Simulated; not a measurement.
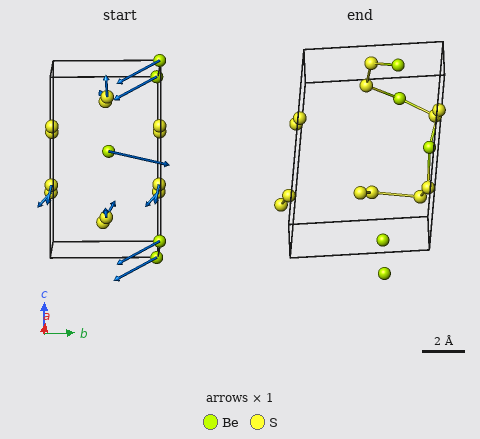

The structure of solid BeS4 (a generated structure, set up in P1) (coarse preliminary run) before (left) and after (right) a relaxation, at one scale. The blue arrows give the displacements (the part carried along by the change of the cell is left out), at their true length.

A ball-and-stick model of the cell of the calculation, seen from a free direction.

Computed with an electronic-structure code, DFT PBE, scalar-relativistic, plane waves, PAW. Set-up: plane-wave cutoff 420 eV; k-point mesh 4 × 4 × 4; occupations gaussian; smearing width 0.2 eV; no spin polarisation; cell and atoms relaxed; force threshold 0.025 eV/Å; at most 60 steps.

Question: Summarise the run.

Answer: The run was cut off at its time limit before the relaxation converged, so the last structure is only a point on the way. The largest move relative to the cell is that of a Be atom, 3.14 Å roughly along [−1 2 0]. By element the largest moves are Be 3.14 Å, S 1.30 Å. The drawn cell changes as follows: a 4.938 → 4.864 Å (−1.5 %), b 5.175 → 6.709 Å (+29.6 %), c 8.778 → 8.434 Å (−3.9 %), α 89.4° → 81.9°, β 89.6° → 69.3°, γ 90.1° → 93.5°; the volume changes by +12.8 %. Near-neighbour distances that change, for instance: S–S 2.891 → 4.449 Å, Be–S 3.246 → 1.927 Å, Be–S 3.244 → 2.063 Å, Be–S 3.274 → 2.150 Å. New bonds form, among them: Be–S (3.17 → 2.05 Å), Be–S (3.23 → 1.92 Å), Be–S (3.23 → 2.16 Å), Be–S (3.24 → 2.06 Å). The space group stays P1 (No. 1). The energy falls by 7.660 eV per cell of the calculation in 25 accepted moves (26 points after the start). Largest force component: 1.3 eV/Å at the start, 0.18 eV/Å at the end. Pressure: −1.49 GPa at the start and −0.10 GPa at the end. The line search rejected the trial step at point 24 of the run. Cost: 9.6 min on 1 thread of Intel(R) Xeon(R) Platinum 8488C (Sapphire Rapids) (shared host), peak memory 0.59 GiB.

Limits of the set-up: layers or molecules are held without a dispersion correction, so their spacing is unreliable.
